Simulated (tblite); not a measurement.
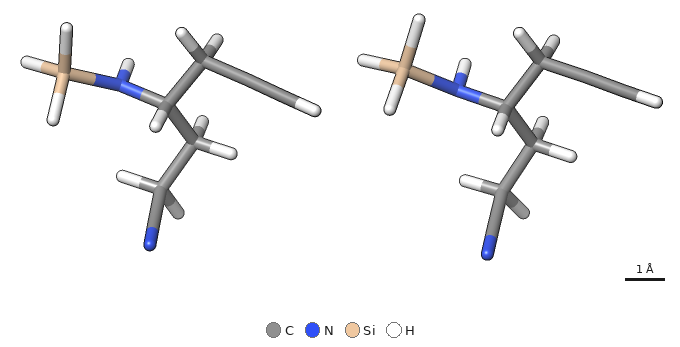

Two geometries of C7H12N2Si, drawn at one scale. One is the start of a relaxation, the other its converged end. A stick model, seen at a tilt.

The calculation used tblite, GFN2-xTB geometry optimisation, gas phase. 

Question: Which one is relaxed?

Answer: The left one is the relaxed one. An H atom moves most after the best rigid fit: 0.46 Å. Largest moves by element: H 0.46 Å, N 0.31 Å, C 0.21 Å, Si 0.11 Å. Among the contacts that change: C–N 1.477 → 1.442 Å, C–C 1.469 → 1.440 Å, C–N 1.170 → 1.143 Å, H–Si 1.481 → 1.460 Å. Bond angles that change, for instance: Si–N–H 107.6° → 118.5°, N–Si–H 106.4° → 115.0°, C–C–C 115.1° → 110.8°. After 89 geometry steps the energy has fallen by 0.272 eV. The run took 1.4 s on 1 thread of Arm Neoverse N1, on a shared host.
